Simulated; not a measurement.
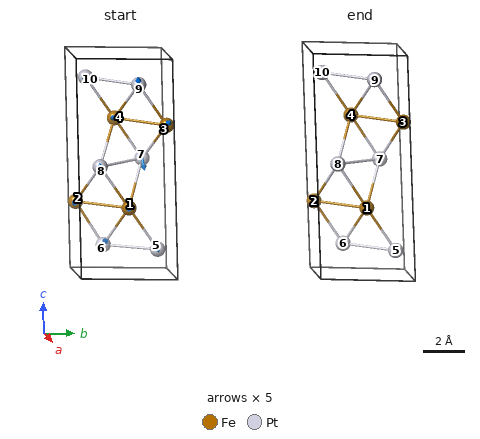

The structure of solid Fe2Pt3 (a generated structure, set up in P1) (coarse preliminary run) before (left) and after (right) a relaxation, at one scale. The blue arrows give the displacements (the part carried along by the change of the cell is left out), 5 times their true length.

A ball-and-stick model of the cell of the calculation, seen slightly off an axis.

The calculation used DFT PBE, scalar-relativistic, plane waves, PAW. (plane-wave cutoff 420 eV; k-point mesh 8 × 6 × 8; occupations gaussian; smearing width 0.2 eV; collinear spin; cell and atoms relaxed; force threshold 0.025 eV/Å; at most 60 steps)

Q: What changed between the two?

A: The run was cut off at its time limit before the relaxation converged, so the last structure is only a point on the way. Pt7 moves most relative to the cell: 0.14 Å along [3 0 −1]. Largest moves by element: Pt 0.14 Å, Fe 0.10 Å. Cell: a 2.753 → 2.766 Å (+0.5 %), b 4.844 → 4.757 Å (−1.8 %), c 10.929 → 11.187 Å (+2.4 %), α 93.0° → 94.4°, β 96.8° → 97.1°, γ 88.9° → 90.0°. Volume +0.8 %. Some distances before and after: Fe4–Pt7 2.523 → 2.706 Å, Fe3–Pt7 2.520 → 2.700 Å, Fe3–Pt10 2.784 → 2.642 Å, Fe3–Fe4 2.879 → 2.752 Å. The space group (tolerance 0.01 Å) goes from P1 (No. 1) to C2/m (No. 12). The energy falls by 0.391 eV per cell of the calculation in 2 geometry steps. The largest force component goes from 1.3 to 0.022 eV/Å. The pressure goes from 2.35 to −0.95 GPa. Cost: 9.3 min on 4 threads of Intel(R) Xeon(R) 6975P-C (Granite Rapids), with other jobs on the host, peak memory 3.8 GiB.
